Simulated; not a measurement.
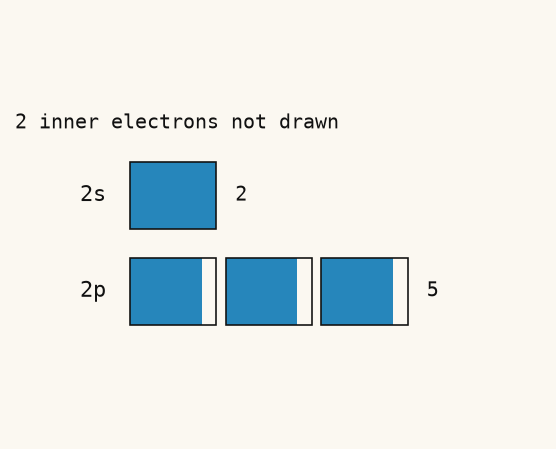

Figure 1. The outer shells as the input fills them: a box for each of the 2l + 1 orbitals, shaded by the share of the shell that is filled, with the electron count at the right.

Run report: N²⁻, atomic calculation

System: N²⁻, configuration [He] 2s2 2p5.
Method: non-relativistic Kohn-Sham, r2SCAN, spin-polarised, spherical densities, point nucleus (a radial solver).

The input:
```
Z 7
configuration [He] 2s2 2p5
relativity non-relativistic
functional r2scan,r2scan
spin polarised
nucleus point
watson charge 1.39 radius 3.41 bohr
```

Energies in input and log are in hartree, lengths in bohr.

Hardware: 1 CPU thread, shared host.

Output:
```
1s      1   1.0000         -13.98594425
2s      1   1.0000          -0.47495517
2p      1   3.0000          -0.04754416
1s      2   1.0000         -13.95842890
2s      2   1.0000          -0.39734065
2p      2   2.0000           0.00706885
Etot -57.88079113828162
Ekin 54.388311784815556
Encl -136.60465980827558
Eh 31.40518981366924
Exc -7.069632928490834
err 5.200587414813716e-07
it 29
```

Outcome:

- outcome: not converged
- total energy (with the Watson sphere's term): −57.880791 hartree
- kinetic energy: 54.388312 hartree
- electron–nucleus energy (with the Watson sphere's term): −136.604660 hartree
- Hartree energy: 31.405190 hartree
- exchange–correlation energy: −7.069633 hartree
- SCF iterations: 29

Diagnosis:

The run did not meet its convergence test in 29 iterations, so its last values are not results.

The run behind this lasted 0.3 s of wall time on one thread (processor not recorded).
